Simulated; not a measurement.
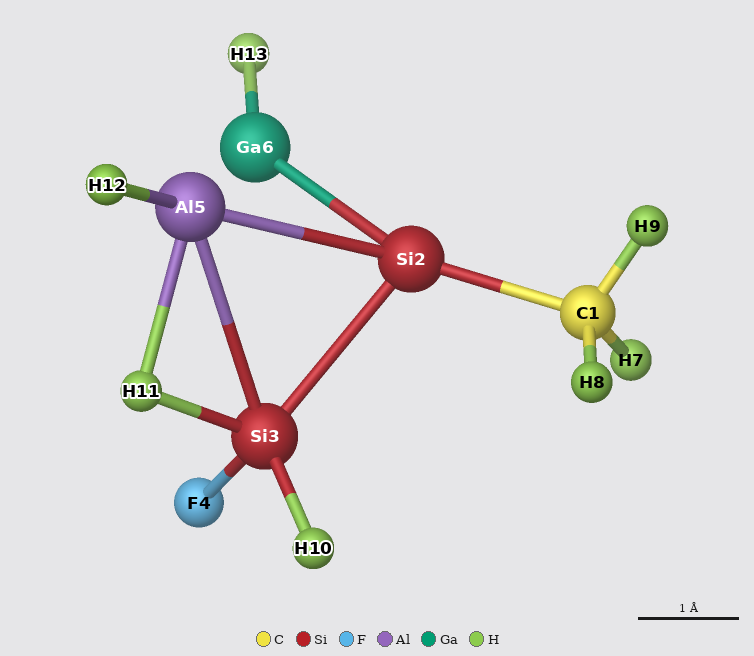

Figure made from data computed with an electronic-structure code.

Numbered structure. The species has charge +1 and is a spin doublet. Geometry: the geometry of the neutral molecule.

What are the angles C1–Si2–Si3, C1–Si2–Ga6, Si2–C1–H7, Si2–C1–H8, Si2–Si3–F4, Si2–Si3–Al5, Si2–Si3–H10, Si2–Al5–H11, Si2–Al5–H12, Si2–Ga6–H13, Si3–Si2–Al5, Si3–Al5–H11?

| angle | degrees |
| --- | --- |
| C1–Si2–Si3 | 111.8 |
| C1–Si2–Ga6 | 151.0 |
| Si2–C1–H7 | 110.4 |
| Si2–C1–H8 | 111.2 |
| Si2–Si3–F4 | 123.6 |
| Si2–Si3–Al5 | 60.8 |
| Si2–Si3–H10 | 113.3 |
| Si2–Al5–H11 | 90.2 |
| Si2–Al5–H12 | 147.2 |
| Si2–Ga6–H13 | 140.1 |
| Si3–Si2–Al5 | 65.1 |
| Si3–Al5–H11 | 36.5 |

The PBE-D4/def2-TZVPP run behind this (13 atoms in its input) took 4.4 s of wall time on one NVIDIA H100 GPU, with 2 threads of AMD EPYC 7R13. The host and GPU were shared with other jobs. The program was a development build.
